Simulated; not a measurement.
# Scatterers in a linear Si chain, part 2 of 5

Wanted: T(E), conductance and thermopower of the chain with each of a few defects.

DFT RPBE, plane waves, PAW; relaxation of a chain's period (the session's first sound run).

So far. Step 2 (Relaxation of atoms and period): The cell's length comes to 2.241 Å with no moment.

## Step 3: The perfect wire

This step: DFT RPBE, plane waves, PAW; channels and complex bands of a perfect chain.

At the relaxed period the Bloch states of the perfect chain are found at each energy: those that move forward count the open channels, and those that decay describe how a disturbance dies away inside the wire itself. An energy step of 0.035 eV is under the 0.039 eV that the program asks for its thermal average at 300 K.

Contents of input.yaml:

```yaml
crystal:
  lattice:
    - [7.5, 0.0, 0.0]
    - [0.0, 7.5, 0.0]
    - [0.0, 0.0, 2.241131316]
  atoms:
    - { symbol: Si, position: [0.5, 0.5, 0.0] }
kpoints:
  mp_grid: { grid: [1, 1, 36] }
scf:
  occupations: { method: fermi_dirac, width: 0.05 }
hamiltonian:
  xc: rpbe
output:
  transmission:
    e_range: [-2, 2]
    de: 0.035
    kmesh: [1, 1]
    reduced_basis: true
    leads: [[0, 0]]
```

Run with:

```bash
> dft run input.yaml --threads 4 --pin off --max-ram 8192MiB --backend cpu --events-out ev --progress --plain --runs-dir out
```

Numbers of over 12 decimals in the logs are rounded to 6 here.

What it wrote:

```text
[...]
Crystal: 1 atoms, lattice volume = 126.064 Å³
Basis set: ecut = 420 eV, 2463 PW (Γ)
Bands: 6, of which v1, the nominal top of the filled ones, is band 2 counted from 1 (1 counted from 0)
Symmetry: 16 space group operations
[...]
k-points: 19 of 36
[...]
SCF iter   1: F=—  HF=-637.008148 eV  |F-HF|=—  |Δ(HF+E_count)|=         —  Δρ=3.82e-3  dr2=1.75e-2  ethr=1.77e-3  ⟨swp⟩=6.6  Hψ=1275  notcnv=0
[...]
SCF iter   6: F=-637.009172 eV  HF=-637.009172 eV  |F-HF|=1.42e-9  |Δ(HF+E_count)|=   8.31e-8  Δρ=6.56e-7  dr2=7.93e-10  ethr=7.26e-10  ⟨swp⟩=2.4  Hψ=634  notcnv=0
SCF 1 converged in 6 iterations: F = -637.009172 eV  dr2 = 7.93e-10
[...]
transmission: 3 of 18 steps passed
transmission: 6 of 18 steps passed
[...]
transmission: 18 of 18 steps passed
SCF converged after 6 iterations
Free energy (F): -637.009172 eV
[...]
Internal energy: -637.002297 eV  (E = F + TS)
E sigma→0 (E₀):  -637.005734 eV
Entropy (-TS):   -0.006875 eV (-6.875 meV/atom)
Fermi energy:    -3.216942 eV
[...]
--- Band table (eV; the first three rows and the last of 19) ---
[...]
--- Transmission ---
  basis      : 497 plane waves across, 3 finite elements along
  points     : 1, standing for a mesh of 1 x 1
  filling    : by the input's occupations and mesh, since the crystals that have channels conduct as metals do. If one of these is a semiconductor, that mesh has misplaced its level
  energies   : 115 from -2.000000 to 1.990000 eV about the Fermi level, 0.035000 eV apart; the leads are filled to 0.000000 eV, and channels, transmission and decay are at -0.005000 eV
  crystal 0  : Si1, at the sites [0, 0], period 2.2411 Å: whole cells are its period
    offset         : up to 0.0000 Å between an atom of the period and one for which it stands
    filled         : 42.2 meV over the level at which it is neutral
    channels       : 3.000000e0 a spin
    conductance    : 4.1323e14 S/m² at 300 K; may be off by some 0.0 % by where its bands' edges are placed, 0.0 % from the distance to neutral
```

Wall time 5.4 s (4 threads of Arm Neoverse V2, shared host); peak memory 0.37 GiB.

Reading the cycles: dr2 is the Hartree energy of the density residual (eV), the measure of convergence; HF is the Harris–Foulkes estimate of the energy, which meets the free energy F at convergence.

Numbers from this step:

```
energy at zero smearing                                  : -637.0057 eV
channels at the energy nearest the Fermi level, one spin : 3
conductance of the lead as this run defines it           : 3.000 G₀
band gap                                                 : 0 eV
```

Open channels of the lead, one spin against energy, zero at the Fermi level:

```csv
energy (eV),"open channels of the lead, one spin"
-1.510,0
-0.985,3
-0.495,3
-0.005,3
0.485,3
1.010,3
1.500,3
```

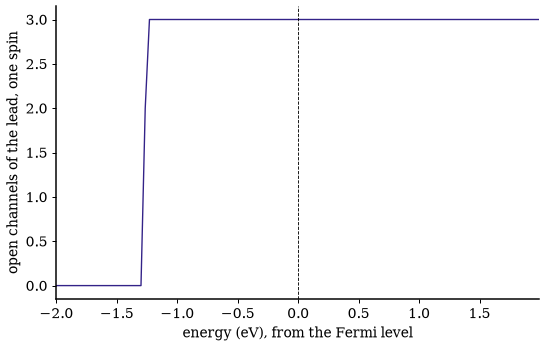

Open channels of the lead, one spin against energy.

The slowest values at each energy, most degenerate partners merged, listed up to 1.5 1/Å. Table of Im kz of the slowest decaying states by energy, zero at the Fermi level:

```csv
energy (eV),decay 1 (Å⁻¹),decay 2 (Å⁻¹),decay 3 (Å⁻¹),decay 4 (Å⁻¹)
-2.000,0.109,0.449,1.20,1.35
-1.510,0.0736,0.247,1.15,1.30
-0.985,1.09,1.25,1.36,1.44
-0.495,1.03,1.19,1.31,1.39
-0.005,0.960,1.14,1.26,1.34
0.485,0.890,1.08,1.21,1.29
1.010,0.808,1.01,1.15,1.24
1.500,0.723,0.948,1.09,1.18
```

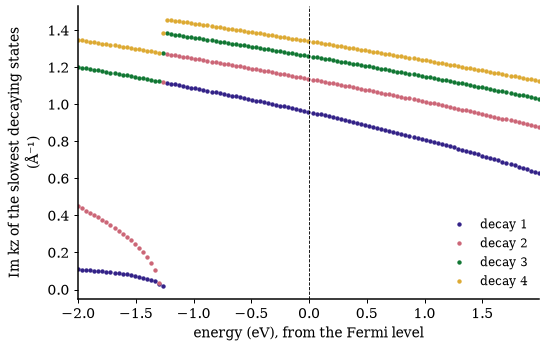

Im kz of the slowest decaying states, plotted against energy.

By hand: the program gives 4.1323 × 10^14 S/m² over the cell's cross-section of 56.25 Å² = 5.625 × 10^-19 m², so one cell conducts 2.324 × 10^-4 S. Divided by G0 = 2e²/h = 7.748 × 10^-5 S this is 3.00 G0, a resistance of 4.30 kΩ.

At the computed energy nearest the Fermi level there are 3 channels a spin, and the thermal average gives 3.00 G₀.

## Step 4: Relaxing the junction

This step: DFT RPBE, plane waves, PAW; relaxation of a junction in a chain, ends held.

System of this step: linear Si chain, one Si replaced by Ti. The cell holds 15 atoms: 14 Si and 1 Ti. Its edges and angles: a = 7.500 Å, b = 7.500 Å, c = 34.499 Å, α = 90.0°, β = 90.0°, γ = 90.0°. Regions: held atoms, 8 atoms (8 Si); free atoms, 7 atoms (6 Si and 1 Ti). Vacuum lies along a and b. The structure's axis is c.

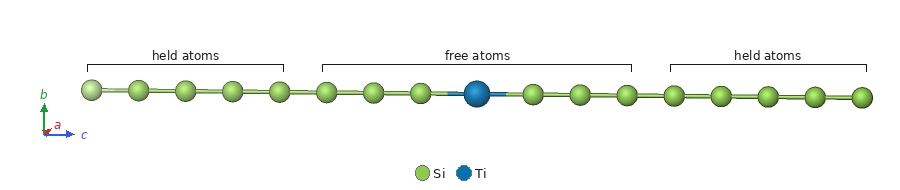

The cell of this step (silicon green, titanium blue). Some periodic images of atoms are drawn too.

7 atoms at the defect are free to relax, while 8 stay where the perfect chain has them, so that the ends still repeat as a lead.

Contents of input.yaml:

```yaml
crystal:
  lattice:
    - [7.5, 0.0, 0.0]
    - [0.0, 7.5, 0.0]
    - [0.0, 0.0, 34.4989697394]
  atoms:
    - { symbol: Si, position: [0.5, 0.5, 0.0] }
    - { symbol: Si, position: [0.5, 0.5, 0.064962268] }
    - { symbol: Si, position: [0.5, 0.5, 0.129924536] }
    - { symbol: Si, position: [0.5, 0.5, 0.194886804] }
    - { symbol: Si, position: [0.5, 0.5, 0.259849072] }
    - { symbol: Si, position: [0.5, 0.5, 0.32481134] }
    - { symbol: Si, position: [0.5, 0.5, 0.389773608] }
    - { symbol: Ti, position: [0.5, 0.5, 0.467518866], spin: 2.0 }
    - { symbol: Si, position: [0.5, 0.5, 0.545264124] }
    - { symbol: Si, position: [0.5, 0.5, 0.610226392] }
    - { symbol: Si, position: [0.5, 0.5, 0.67518866] }
    - { symbol: Si, position: [0.5, 0.5, 0.740150928] }
    - { symbol: Si, position: [0.5, 0.5, 0.805113196] }
    - { symbol: Si, position: [0.5, 0.5, 0.870075464] }
    - { symbol: Si, position: [0.5, 0.5, 0.935037732] }
magnetization:
  spin_polarized: true
kpoints:
  mp_grid: { grid: [1, 1, 2] }
scf:
  occupations: { method: fermi_dirac, width: 0.05 }
hamiltonian:
  xc: rpbe
relax:
  constraints: [{ sites: [0, 1, 2, 3, 11, 12, 13, 14] }]
  f_tol: 0.03
  max_steps: 40
```

What it wrote:

```text
[...]
Crystal: 15 atoms, lattice volume = 1940.567 Å³
Basis set: ecut = 420 eV, 37955 PW (Γ), exchange–correlation on 108×108×480 points (8 copies of the dense FFT grid, shifted against one another)
Bands: 50, of which v1, the nominal top of the filled ones, is band 34 counted from 1 (33 counted from 0)
Symmetry: 16 space group operations
[...]
k-points: 2
[...]
Starting moments: Σ|m| = 2 μB on 1 of 15 sites
[...]
SCF iter   1: F=—  HF=-11422.125692 eV  |F-HF|=—  |Δ(HF+E_count)|=         —  Δρ=8.84e-3 (↑8.84e-3 ↓7.12e-3)  dr2=2.24e1  dr2_m=1.39e-1  M=1.681 μB ∫|m|=2.233 μB  β_m=0.30  ethr=3.10e-3  ⟨swp⟩=8.5  Hψ=978  notcnv=0
[...]
spin=Collinear: Resta preconditioning applied to the charge; magnetization (m = ρ↑ − ρ↓) channel mixes plain (no charge-response kernel on spin).
SCF iter   2: F=—  HF=-11432.078524 eV  |F-HF|=—  |Δ(HF+E_count)|=    9.95e0  Δρ=1.80e-2 (↑1.80e-2 ↓1.51e-2)  dr2=7.40e2  dr2_m=2.43e-1  M=2.103 μB ∫|m|=2.955 μB  β_m=0.07  ethr=3.10e-3  ⟨swp⟩=7.5  Hψ=669  notcnv=0  defer=9  recentre
[...]
SCF iter  28: F=-11419.739212 eV  HF=-11419.739214 eV  |F-HF|=2.32e-6  |Δ(HF+E_count)|=   1.86e-6  Δρ=9.36e-6 (↑9.36e-6 ↓6.85e-6)  dr2=5.11e-6  dr2_m=9.23e-7  M=3.157 μB ∫|m|=6.001 μB  ethr=3.31e-8  ⟨swp⟩=3.0  Hψ=704  notcnv=0
SCF 1 converged in 28 iterations: F = -11419.739212 eV  dr2 = 5.11e-6
[...]
relax step   1: F+E_penalty+E_count = -11419.73921195 eV  Δ(F+E_penalty+E_count) = +0.000e0 eV  max|allowed force component| = 7.860e-1 eV/Å  Δτ_max = 0.0000 Å  (28 SCF iters, dr2 threshold 2.25e-5 eV, accepted)
[...]
Starting moments: Σ|m| = 2 μB on 1 of 15 sites; this step starts from the density that it was given
[...]
SCF iter   8: F=-11419.791398 eV  HF=-11419.791398 eV  |F-HF|=1.20e-7  |Δ(HF+E_count)|=   2.07e-5  Δρ=1.32e-5 (↑1.32e-5 ↓9.64e-6)  dr2=7.19e-6  dr2_m=1.71e-6  M=2.907 μB ∫|m|=5.667 μB  ethr=4.12e-8  ⟨swp⟩=2.2  Hψ=706  notcnv=0
SCF 2 converged in 8 iterations: F = -11419.791398 eV  dr2 = 7.19e-6
relax step   2: F+E_penalty+E_count = -11419.79139766 eV  Δ(F+E_penalty+E_count) = -5.219e-2 eV  max|allowed force component| = 4.301e-1 eV/Å  Δτ_max = 0.0476 Å  (8 SCF iters, dr2 threshold 3.86e-5 eV, accepted)
[...]
SCF iter  10: F=-11419.825486 eV  HF=-11419.825489 eV  |F-HF|=2.94e-6  |Δ(HF+E_count)|=   1.35e-5  Δρ=6.90e-6 (↑6.01e-6 ↓6.90e-6)  dr2=4.85e-6  dr2_m=3.97e-7  M=2.102 μB ∫|m|=5.306 μB  ethr=1.70e-8  ⟨swp⟩=5.0  Hψ=636  notcnv=0
SCF 3 converged in 10 iterations: F = -11419.825486 eV  dr2 = 4.85e-6
relax step   3: F+E_penalty+E_count = -11419.82548636 eV  Δ(F+E_penalty+E_count) = -3.409e-2 eV  max|allowed force component| = 3.752e-1 eV/Å  Δτ_max = 0.1737 Å  (10 SCF iters, dr2 threshold 1.16e-5 eV, accepted)
[...]
relax step   4: F+E_penalty+E_count = -11419.84577629 eV  Δ(F+E_penalty+E_count) = -2.029e-2 eV  max|allowed force component| = 7.344e-2 eV/Å  Δτ_max = 0.0740 Å  (10 SCF iters, dr2 threshold 4.22e-5 eV, accepted)
SCF iter   1: F=—  HF=-11419.847396 eV  |F-HF|=—  |Δ(HF+E_count)|=         —  Δρ=2.41e-4 (↑2.34e-4 ↓2.41e-4)  dr2=9.28e-3  dr2_m=2.43e-4  M=2.249 μB ∫|m|=5.359 μB  β_m=0.65  ethr=3.98e-4  ⟨swp⟩=2.0  Hψ=304  notcnv=0  defer=9
[...]
SCF iter  17: F=-11419.847832 eV  HF=-11419.847832 eV  |F-HF|=3.01e-8  |Δ(HF+E_count)|=   2.58e-8  Δρ=4.94e-7 (↑4.94e-7 ↓2.83e-7)  dr2=3.50e-8  dr2_m=1.82e-9  M=2.207 μB ∫|m|=5.350 μB  ethr=7.62e-11  ⟨swp⟩=2.5  Hψ=657  notcnv=0
SCF 5 converged in 17 iterations: F = -11419.847832 eV  dr2 = 3.50e-8
relax step   5: F+E_penalty+E_count = -11419.84783233 eV  Δ(F+E_penalty+E_count) = -2.056e-3 eV  max|allowed force component| = 2.433e-2 eV/Å  Δτ_max = 0.0165 Å  (17 SCF iters, accepted)
SCF converged after 17 iterations
Magnetization: 2.2070 μB (35.1035 up, 32.8965 down)
Absolute magnetization: 5.3539 μB (∫|ρ↑−ρ↓|, with the PAW one-centre terms)
[...]
Per-site moments (μB) at R_I (Å): [(0.014803, 0.924467), (-0.054937, 0.924467), (0.075316, 0.924467), (-0.081049, 0.924467), (0.082758, 0.946142), (-0.00329761, 0.902320), (-0.036591, 0.902320), (1.617884, 1.060935), (-0.036591, 0.902320), (-0.00329761, 0.902320), (0.082758, 0.946142), (-0.081049, 0.924467), (0.075316, 0.924467), (-0.054937, 0.924467), (0.014803, 0.924467)]
Free energy (F): -11419.847832 eV
[...]
Internal energy: -11419.754861 eV  (E = F + TS)
E sigma→0 (E₀):  -11419.801347 eV
Entropy (-TS):   -0.092971 eV (-6.198 meV/atom)
Fermi energy:    -2.993979 eV
[...]
--- Forces (eV/Å), atoms counted from 1 ---
  atom   1  Si    -0.00000000     0.00000000    -0.00736320
  atom   2  Si    -0.00000000     0.00000000    -0.49813571
  atom   3  Si     0.00000000     0.00000000    -0.15602971
  atom   4  Si     0.00000000     0.00000000     0.91344128
  atom   5  Si     0.00000000     0.00000000     0.02433177
  atom   6  Si     0.00000000    -0.00000000    -0.01968327
  atom   7  Si     0.00000000     0.00000000     0.01998601
  atom   8  Ti     0.00000000     0.00000000     0.00000000
  atom   9  Si    -0.00000000     0.00000000    -0.01998601
  atom  10  Si     0.00000000    -0.00000000     0.01968327
  atom  11  Si     0.00000000     0.00000000    -0.02433177
  atom  12  Si     0.00000000     0.00000000    -0.91344128
  atom  13  Si     0.00000000    -0.00000000     0.15602971
  atom  14  Si    -0.00000000     0.00000000     0.49813571
  atom  15  Si    -0.00000000    -0.00000000     0.00736320
  max |Σ_I F_I| component: 2.78e-17 eV/Å
--- Relaxed structure (5 steps of the walk, 5 accepted, 0 SCFs on fresh bases) ---
  F+E_penalty+E_count = -11419.84783233 eV   max|allowed force component| = 2.433e-2 eV/Å
  atoms:
    - { symbol: Si, position: [0.5, 0.5, 0.0] }
    - { symbol: Si, position: [0.5, 0.5, 0.064962268] }
    - { symbol: Si, position: [0.5, 0.5, 0.129924536] }
    - { symbol: Si, position: [0.5, 0.5, 0.194887] }
    - { symbol: Si, position: [0.5, 0.5, 0.263076] }
    - { symbol: Si, position: [0.5, 0.5, 0.329561] }
    - { symbol: Si, position: [0.5, 0.5, 0.392967] }
    - { symbol: Ti, position: [0.5, 0.5, 0.467518866] }
    - { symbol: Si, position: [0.5, 0.5, 0.542071] }
    - { symbol: Si, position: [0.5, 0.5, 0.605477] }
    - { symbol: Si, position: [0.5, 0.5, 0.671962] }
    - { symbol: Si, position: [0.5, 0.5, 0.740150928] }
    - { symbol: Si, position: [0.5, 0.5, 0.805113196] }
    - { symbol: Si, position: [0.5, 0.5, 0.870075464] }
    - { symbol: Si, position: [0.5, 0.5, 0.935037732] }
```

Run time: 61 s. Hardware: 4 threads; peak memory 2.6 GiB; 3.8 min of CPU time.

Step by step:

```csv
step,energy less that of the first step (eV),largest force component (eV/Å)
1,0.0000,0.7860
2,-0.0522,0.4301
3,-0.0863,0.3752
4,-0.1066,0.0734
5,-0.1086,0.0243
```

Forces are held to the 16 operations that the run works with; a distortion that breaks them can't arise in this run.

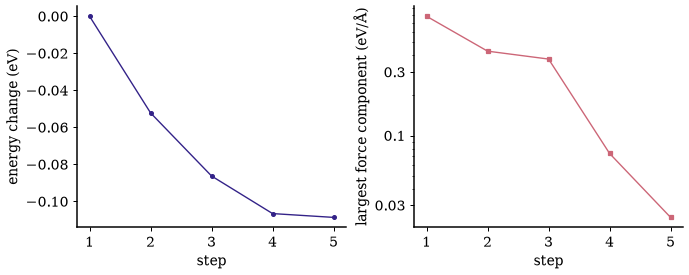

Energy and largest force along the relaxation.

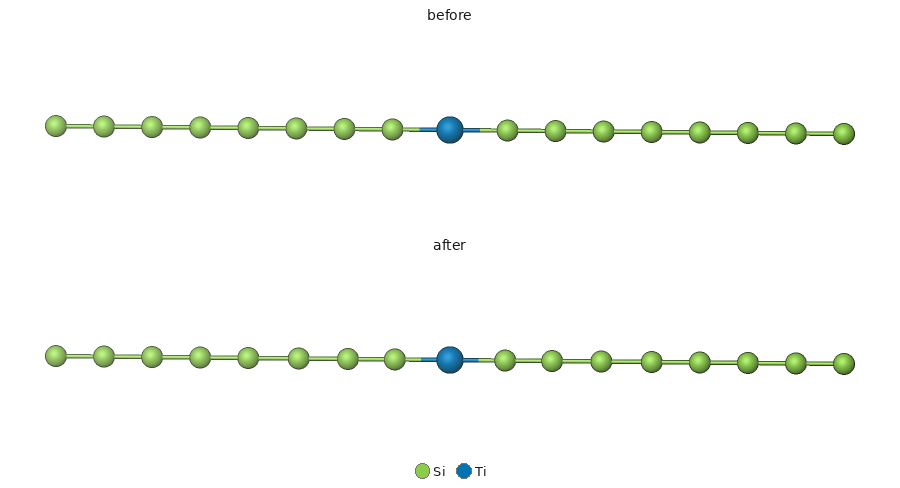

The structure before and after the relaxation, drawn at the same scale.

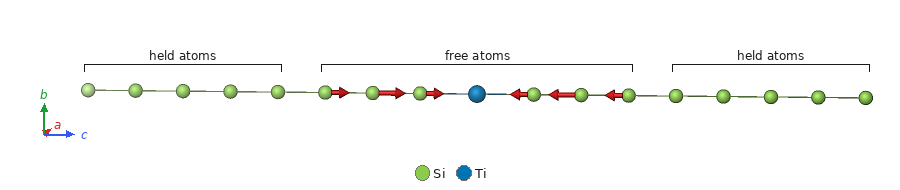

Displacements in the relaxation, exaggerated; the longest in the cell stands for 0.16 Å. Some periodic images of atoms are drawn too.

The atoms that moved most (Å):

```csv
atom,dx,dy,dz,length
Si6,0.000,0.000,0.164,0.164
Si10,0.000,0.000,-0.164,0.164
Si11,0.000,0.000,-0.111,0.111
Si5,0.000,0.000,0.111,0.111
Si7,0.000,0.000,0.110,0.110
Si9,0.000,0.000,-0.110,0.110
```

Numbers from this step:

| Property | Result |
| --- | --- |
| energy at zero smearing | -11419.8013 eV |
| total moment | 2.207 μB |
| absolute moment | 5.354 μB |

Site moment by atom:

```csv
atom,site moment (μB)
Si1,0.01
Si2,-0.05
Si3,0.08
Si4,-0.08
Si5,0.08
Si6,0.00
Si7,-0.04
Ti8,1.62
Si9,-0.04
Si10,0.00
Si11,0.08
Si12,-0.08
Si13,0.08
Si14,-0.05
Si15,0.01
```

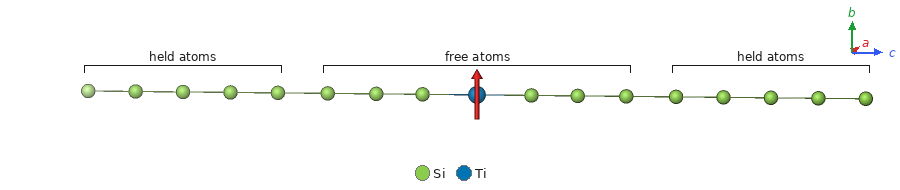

Site moment as arrows, the longest 1.62 μB. Up and down stand for the sign. Arrows give size and sign along the axis of quantisation, drawn up and down the page. Some periodic images of atoms are drawn too.

The largest force component on a free atom ends at 0.024 eV/Å, under the limit of 0.03. Ti ends nearest to Si at 2.57 Å and Si at 2.57 Å; its sphere holds +1.62 μB.

(Part 2 of 5 ends here.)

[Logs are printed without paths, hosts, clocks, repeated set-up lines and the standing remarks that a program may print on its own settings, such as how far it seeks lower states.]

[Hosts, paths, dates, database ids (printed as entryN), source tags and the programs' standing remarks are cut or masked in the printed files.]
